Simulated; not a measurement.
## Frequency calculation of C$_{2}$H$_{5}$NSi

C$_{2}$H$_{5}$NSi, computed with B3LYP/6-31G*, RKS.

The geometry was optimised with B3LYP/6-31G*. Figures and captions count atoms from 1; the log counts them from 0 in places.

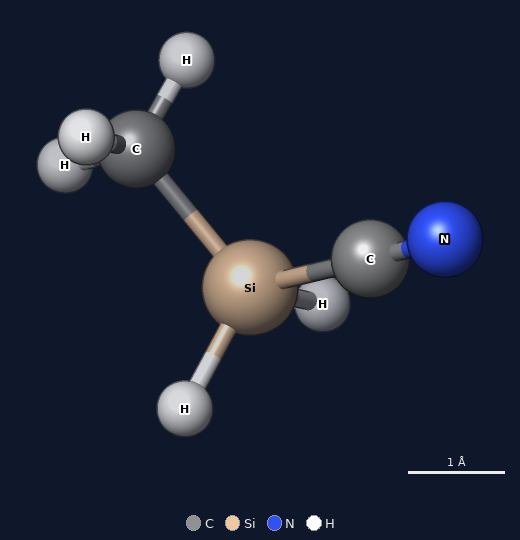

Figure 1. The structure as given in the input (ball-and-stick view, seen at a tilt).

The input:
```yaml
basis:
  gaussian:
    orbitals: "6-31G*"
crystal:
  periodic: [false, false, false]
  atoms:
    - symbol: C
      position_ang: [-0.680726, 0.940356, -0.501644]
    - symbol: Si
      position_ang: [-0.136651, -0.559686, 0.488899]
    - symbol: C
      position_ang: [1.654315, -0.923622, 0.134449]
    - symbol: "N"
      position_ang: [2.773981, -1.137719, -0.097756]
    - symbol: H
      position_ang: [-0.569272, 0.763445, -1.576302]
    - symbol: H
      position_ang: [-0.088594, 1.822319, -0.236821]
    - symbol: H
      position_ang: [-1.734469, 1.163937, -0.300243]
    - symbol: H
      position_ang: [-0.893257, -1.781021, 0.120902]
    - symbol: H
      position_ang: [-0.237028, -0.334308, 1.951316]
phonons:
  temperatures: {t_min: 298.15, t_max: 298.15, t_step: 1}
hamiltonian:
  xc: {name: B3LYP}
```

Hardware: 1 thread of Intel Xeon @ 2.50GHz (Skylake/Cascade Lake), 16 GiB of memory available, shared host.

Command:
```bash
dft run in.yaml --threads 1 --pin off --max-ram 3480MiB --events-out events.jsonl --progress --plain --runs-dir runs
```

Output:
```
Functional definition: B3LYP
  name "B3LYP"
  parameter a0 = 0.2
  parameter ax = 0.72
  parameter ac = 0.81
  exchange = (1 - a0 - ax)*slater_x + ax*b88_x + a0*exact_x
  correlation = (1 - ac)*vwn_rpa_c + ac*lyp_c
826 factors; integrals over basis functions are off by at most 6.5e-4 eV
mean field evaluation 1: about -11516.7108 eV, gradient 5.3e1 eV
mean field evaluation 2: about -11508.2337 eV, gradient 7.8e1 eV
mean field evaluation 4: about -11523.0847 eV, gradient 3.2e0 eV
mean field evaluation 8: about -11523.1270 eV, gradient 5.2e-2 eV
mean field -11523.12701122 eV, -423.4671070065 hartree, gradient 8.9e-6 eV, S^2 0.000000; 0 other end points of the search recorded, 0 dependent functions left out
the calculation of the forces begins
reference -11523.12722425 eV, -423.4671148350 hartree; 19, 19 occupied and 55, 55 virtual orbitals, 826 factors
these checks for a lower state are left out or cut short: stability, starts, cluster_reference, orbital_swaps, neighbouring_geometries, increment
826 factors; integrals over basis functions are off by at most 6.5e-4 eV
mean field evaluation 16: about -11523.1113 eV, gradient 1.6e-1 eV
mean field -11523.12685700 eV, -423.4671013389 hartree, gradient 2.7e-6 eV, S^2 0.000000; 0 other end points of the search recorded, 0 dependent functions left out
[... from here on the field's lines of each further geometry are left out, up to the last ...]
the calculation of the forces begins
reference -11523.12716751 eV, -423.4671127498 hartree; 19, 19 occupied and 55, 55 virtual orbitals, 826 factors
these checks for a lower state are left out or cut short: stability, starts, cluster_reference, orbital_swaps, neighbouring_geometries, increment
826 factors; integrals over basis functions are off by at most 6.5e-4 eV
mean field -11523.12695466 eV, -423.4671049276 hartree, gradient 2.2e-6 eV, S^2 0.000000; 0 other end points of the search recorded, 0 dependent functions left out
the calculation of the forces begins
reference -11523.12716767 eV, -423.4671127558 hartree; 19, 19 occupied and 55, 55 virtual orbitals, 826 factors
Total energy: -11523.12722425 eV, -423.4671148350 hartree
Atom 0 at    -0.680726     0.940356    -0.501644 Å, force     0.000371     0.000589    -0.000577 eV/Å
Atom 1 at    -0.136651    -0.559686     0.488899 Å, force     0.000377    -0.000678     0.000390 eV/Å
Atom 2 at     1.654315    -0.923622     0.134449 Å, force     0.000653     0.000155    -0.000364 eV/Å
Atom 3 at     2.773981    -1.137719    -0.097756 Å, force    -0.001513     0.000147     0.000428 eV/Å
Atom 4 at    -0.569272     0.763445    -1.576302 Å, force    -0.000136     0.000194    -0.000019 eV/Å
Atom 5 at    -0.088594     1.822319    -0.236821 Å, force    -0.000186     0.000100    -0.000081 eV/Å
Atom 6 at    -1.734469     1.163937    -0.300243 Å, force     0.000280    -0.000410     0.000181 eV/Å
Atom 7 at    -0.893257    -1.781021     0.120902 Å, force     0.000106     0.000053     0.000161 eV/Å
Atom 8 at    -0.237028    -0.334308     1.951316 Å, force     0.000047    -0.000149    -0.000119 eV/Å
Dipole moment:    -0.741424     0.295370     0.032364 e Å
Vibrations: 144.11 149.70 274.50 360.61 496.93 578.41 696.02 722.85 778.63 908.84 927.14 958.03 1336.31 1489.26 1492.23 2273.61 2279.30 2320.65 3057.66 3134.09 3142.12 cm⁻¹, zero-point energy 1.706084 eV
```

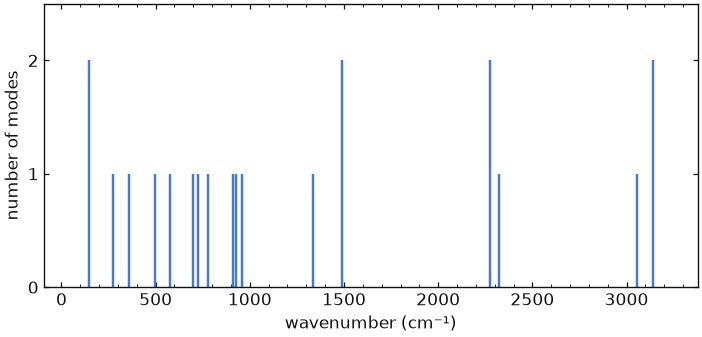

Figure 2. Harmonic vibrational wavenumbers from the force constants; neighbouring modes closer than 14 cm⁻¹ are counted in one stick. 21 modes from 144 to 3142 cm⁻¹, none imaginary.

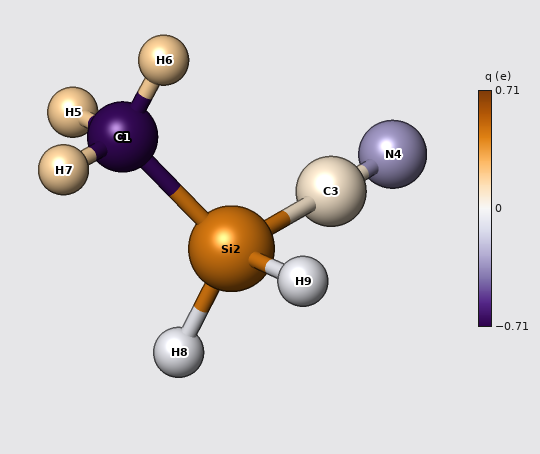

Figure 3. Mulliken charges, as the colour of each atom (ball-and-stick view, seen at a tilt; atoms are numbered from 1 in the order of the input; Mulliken charges depend strongly on the basis). By element: C −0.67 to +0.09, Si +0.46, N −0.33 and H −0.06 to +0.19 e.

Results in brief:

| quantity | value |
| --- | --- |
| outcome | converged |
| total energy | −423.467115 hartree |
| basis functions | 74 |
| largest force | 0.002 eV/Å |
| zero-point energy | 0.062697 hartree |
| dipole moment | 3.84 D |
| wavenumbers, lowest and highest | 144 and 3142 cm⁻¹ |
| wall time | 2.1 min |
| peak memory | 0.16 GiB |
